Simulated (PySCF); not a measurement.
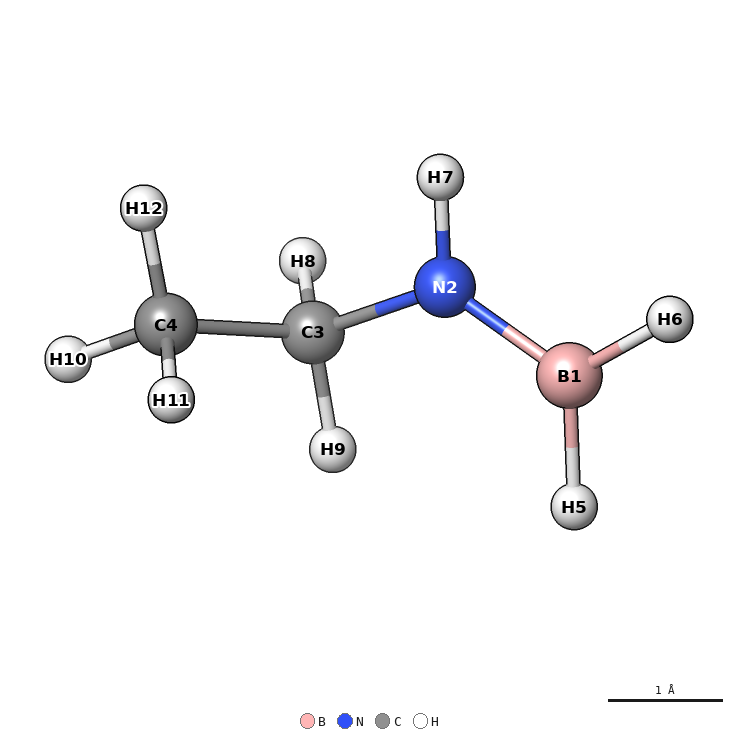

Orthographic view with a scale bar. Computed geometry: PBE0-D3(BJ)/def2-SVP optimisation. No frequency run is at hand to confirm it as a minimum.

Give an XYZ file in the frame of the picture: x to the right, y up, z towards the viewer, origin at the mean of the atomic positions.

```xyz
12
C2H8BN
B    1.93  -0.37   0.44
N    0.84   0.41   0.10
C   -0.32   0.01  -0.67
C   -1.62   0.08   0.13
H    1.97  -1.52   0.07
H    2.81   0.12   1.11
H    0.80   1.37   0.42
H   -0.41   0.64  -1.57
H   -0.15  -1.02  -1.02
H   -2.47  -0.23  -0.49
H   -1.57  -0.58   1.01
H   -1.81   1.10   0.49
```

Cost: the PBE0-D3(BJ)/def2-SVP geometry optimisation behind this (12 atoms in its input) took 12 s of wall time on one thread of Arm Neoverse V2, with a peak memory of 0.4 GiB. The host was shared with other jobs, which can slow a run.
